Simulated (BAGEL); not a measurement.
**C4H7 (SMILES [CH2]/C=C/C) at UHF/cc-pVDZ (density fitting with qzvpp-jkfit)**

What is the vertical doublet–quartet gap of C4H7 at UHF/cc-pVDZ (density fitting with qzvpp-jkfit)? 

The results are computed with BAGEL 1.2.2.

2 further runs of the same task are left out: 2 set aside as unsound or not needed. Runs told in other sessions of the task aren't counted.

## Step 1: The structure to begin with

The species is C4H7 (11 atoms), meant as a doublet with charge 0. As SMILES, `[CH2]/C=C/C`. The coordinates come from a GFN2-xTB relaxation.

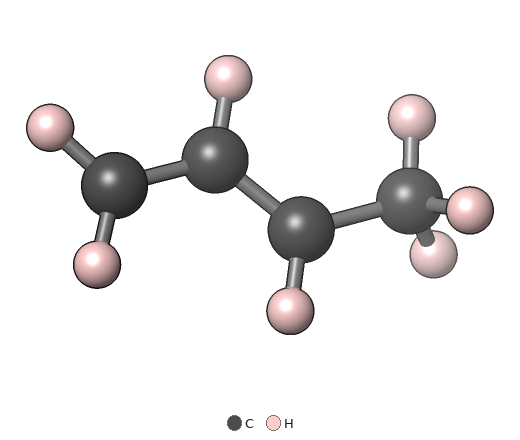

Viewed from a chosen angle; carbon dark grey, hydrogen pink.

## Step 2: A single-point energy at UHF/cc-pVDZ (density fitting with qzvpp-jkfit)

hf.json reads:

```json
{ "bagel": [

{
  "title": "molecule",
  "basis": "cc-pvdz.json",
  "df_basis": "qzvpp-jkfit",
  "angstrom": "true",
  "geometry": [
    { "atom": "C", "xyz": [      -1.299360,       1.572240,      -0.309140 ] },
    { "atom": "C", "xyz": [      -0.182450,       0.779680,      -0.313870 ] },
    { "atom": "C", "xyz": [      -0.107190,      -0.469860,       0.260650 ] },
    { "atom": "C", "xyz": [       1.109460,      -1.316030,       0.251060 ] },
    { "atom": "H", "xyz": [      -1.303390,       2.541810,      -0.771670 ] },
    { "atom": "H", "xyz": [      -2.209830,       1.245430,       0.161760 ] },
    { "atom": "H", "xyz": [       0.707770,       1.159080,      -0.802620 ] },
    { "atom": "H", "xyz": [      -0.979320,      -0.873120,       0.755710 ] },
    { "atom": "H", "xyz": [       1.436400,      -1.529570,       1.271690 ] },
    { "atom": "H", "xyz": [       1.923590,      -0.830170,      -0.282130 ] },
    { "atom": "H", "xyz": [       0.904330,      -2.279500,      -0.221430 ] }
  ]
},

{
  "title": "uhf",
  "nopen": 1
},

{
  "title": "print",
  "file": "orbitals.molden",
  "orbitals": "true"
}

]}
```

The basis set cc-pVDZ is read from a file made from the Basis Set Exchange's data (not shown).

Launch:

```
$ BAGEL_NUM_THREADS=1 BAGEL hf.json > hf.out
```

The log of the run:

```text
* using 1 threads per process

  ===============================================================
  ===============================================================

  *** Geometry ***

  { "atom" : "C", "xyz" : [     -2.455435,      2.971103,     -0.584190 ] },
  { "atom" : "C", "xyz" : [     -0.344781,      1.473382,     -0.593128 ] },
  { "atom" : "C", "xyz" : [     -0.202560,     -0.887907,      0.492557 ] },
  { "atom" : "C", "xyz" : [      2.096576,     -2.486936,      0.474435 ] },
  { "atom" : "H", "xyz" : [     -2.463050,      4.803325,     -1.458245 ] },
  { "atom" : "H", "xyz" : [     -4.175973,      2.353522,      0.305682 ] },
  { "atom" : "H", "xyz" : [      1.337491,      2.190344,     -1.516732 ] },
  { "atom" : "H", "xyz" : [     -1.850647,     -1.649958,      1.428085 ] },
  { "atom" : "H", "xyz" : [      2.714403,     -2.890468,      2.403146 ] },
  { "atom" : "H", "xyz" : [      3.635058,     -1.568794,     -0.533148 ] },
  { "atom" : "H", "xyz" : [      1.708936,     -4.307631,     -0.418442 ] },

  Number of auxiliary basis functions:      426

  Since a DF basis is specified, we compute 2- and 3-index integrals:
    o Being stored without compression. Storage requirement is 0.028 GB

  Number of basis functions:       91
  Number of electrons      :       31

    * METHOD: MOLECULE                             0.20

  *** Open-shell HF ***

  === Nuclear Repulsion ===
   110.0130388711

      * DIIS with orbital gradients will be used.

  === UHF iteration (cc-pvdz.json) ===
      0       -155.35213407          0.02710486           0.10
      1       -155.49144840          0.00963965           0.09
      2       -155.51069067          0.00351446           0.09
      3       -155.51493741          0.00088601           0.09
      4       -155.51742925          0.00026480           0.09
      5       -155.51816043          0.00017562           0.09
      6       -155.51889690          0.00007042           0.09
      7       -155.51899214          0.00002579           0.09
      8       -155.51900105          0.00000805           0.09
      9       -155.51900159          0.00000395           0.09
     10       -155.51900191          0.00000217           0.09
     11       -155.51900197          0.00000081           0.09
     12       -155.51900198          0.00000036           0.09
     13       -155.51900198          0.00000011           0.09
     14       -155.51900198          0.00000005           0.10
     15       -155.51900198          0.00000002           0.10
     16       -155.51900198          0.00000001           0.09
     17       -155.51900198          0.00000001           0.09
    * SCF iteration converged.

    * S^2 (UHF) is 0.9411

    * Permanent dipole moment:
           (   -0.071462,     0.101189,    -0.026044) a.u.

    * METHOD: UHF                                  1.79

    * METHOD: PRINT                                0.02

  ===============================================================
```

Wall time 2.1 s (1 thread of Arm Neoverse V1, shared host); peak memory 0.11 GiB.

## Step 3: The quartet, same level

input.json reads:

```json
{ "bagel": [

{
  "title": "molecule",
  "basis": "cc-pvdz.json",
  "df_basis": "qzvpp-jkfit",
  "angstrom": "true",
  "geometry": [
    { "atom": "C", "xyz": [      -1.299360,       1.572240,      -0.309140 ] },
    { "atom": "C", "xyz": [      -0.182450,       0.779680,      -0.313870 ] },
    { "atom": "C", "xyz": [      -0.107190,      -0.469860,       0.260650 ] },
    { "atom": "C", "xyz": [       1.109460,      -1.316030,       0.251060 ] },
    { "atom": "H", "xyz": [      -1.303390,       2.541810,      -0.771670 ] },
    { "atom": "H", "xyz": [      -2.209830,       1.245430,       0.161760 ] },
    { "atom": "H", "xyz": [       0.707770,       1.159080,      -0.802620 ] },
    { "atom": "H", "xyz": [      -0.979320,      -0.873120,       0.755710 ] },
    { "atom": "H", "xyz": [       1.436400,      -1.529570,       1.271690 ] },
    { "atom": "H", "xyz": [       1.923590,      -0.830170,      -0.282130 ] },
    { "atom": "H", "xyz": [       0.904330,      -2.279500,      -0.221430 ] }
  ]
},

{
  "title": "uhf",
  "charge": 0,
  "nopen": 3
},

{
  "title": "print",
  "file": "orbitals.molden",
  "orbitals": "true"
}

]}
```

The basis set cc-pVDZ is read from a file made from the Basis Set Exchange's data (not shown).

Launch:

```
$ BAGEL_NUM_THREADS=1 BAGEL input.json > input.out
```

The log of the run:

```text
* using 1 threads per process

  ===============================================================
  ===============================================================

  *** Geometry ***

  { "atom" : "C", "xyz" : [     -2.455435,      2.971103,     -0.584190 ] },
  { "atom" : "C", "xyz" : [     -0.344781,      1.473382,     -0.593128 ] },
  { "atom" : "C", "xyz" : [     -0.202560,     -0.887907,      0.492557 ] },
  { "atom" : "C", "xyz" : [      2.096576,     -2.486936,      0.474435 ] },
  { "atom" : "H", "xyz" : [     -2.463050,      4.803325,     -1.458245 ] },
  { "atom" : "H", "xyz" : [     -4.175973,      2.353522,      0.305682 ] },
  { "atom" : "H", "xyz" : [      1.337491,      2.190344,     -1.516732 ] },
  { "atom" : "H", "xyz" : [     -1.850647,     -1.649958,      1.428085 ] },
  { "atom" : "H", "xyz" : [      2.714403,     -2.890468,      2.403146 ] },
  { "atom" : "H", "xyz" : [      3.635058,     -1.568794,     -0.533148 ] },
  { "atom" : "H", "xyz" : [      1.708936,     -4.307631,     -0.418442 ] },

  Number of auxiliary basis functions:      426

  Since a DF basis is specified, we compute 2- and 3-index integrals:
    o Being stored without compression. Storage requirement is 0.028 GB

  Number of basis functions:       91
  Number of electrons      :       31

    * METHOD: MOLECULE                             0.20

  *** Open-shell HF ***

  === Nuclear Repulsion ===
   110.0130388711

      * DIIS with orbital gradients will be used.

  === UHF iteration (cc-pvdz.json) ===
      0       -155.16490727          0.02673346           0.09
      1       -155.30962089          0.00963379           0.09
      2       -155.32821426          0.00385646           0.09
      3       -155.33112449          0.00121145           0.09
      4       -155.33193090          0.00022283           0.09
      5       -155.33200431          0.00007873           0.09
      6       -155.33202338          0.00001334           0.09
      7       -155.33202785          0.00000609           0.09
      8       -155.33202968          0.00000240           0.09
      9       -155.33203005          0.00000099           0.08
     10       -155.33203010          0.00000029           0.08
     11       -155.33203011          0.00000012           0.09
     12       -155.33203011          0.00000008           0.09
     13       -155.33203011          0.00000004           0.09
     14       -155.33203011          0.00000001           0.09
     15       -155.33203011          0.00000001           0.09
    * SCF iteration converged.

    * S^2 (UHF) is 3.7781

    * Permanent dipole moment:
           (   -0.063193,     0.041409,     0.000092) a.u.

    * METHOD: UHF                                  1.52

    * METHOD: PRINT                                0.02

  ===============================================================
```

Run time: 1.9 s. Hardware: 1 thread of Arm Neoverse V1, shared host; peak memory 0.11 GiB.

## Step 4: Summary of results

Level: UHF/cc-pVDZ (density fitting with qzvpp-jkfit).

| quantity | value |
| --- | --- |
| doublet: total energy | -155.51900 Eh |
| doublet: dipole moment | 0.32 D |
| doublet: ⟨S²⟩ | 0.941 |
| quartet: total energy | -155.33203 Eh |
| quartet: dipole moment | 0.19 D |
| quartet: ⟨S²⟩ | 3.778 |
| vertical energy of the quartet above the doublet | 5.088 eV |

**Reading.** At this shape the quartet lies 5.09 eV (117 kcal/mol) above the doublet. ⟨S²⟩ (doublet) is 0.94 where a pure doublet has 0.75: the reference is spin-contaminated.
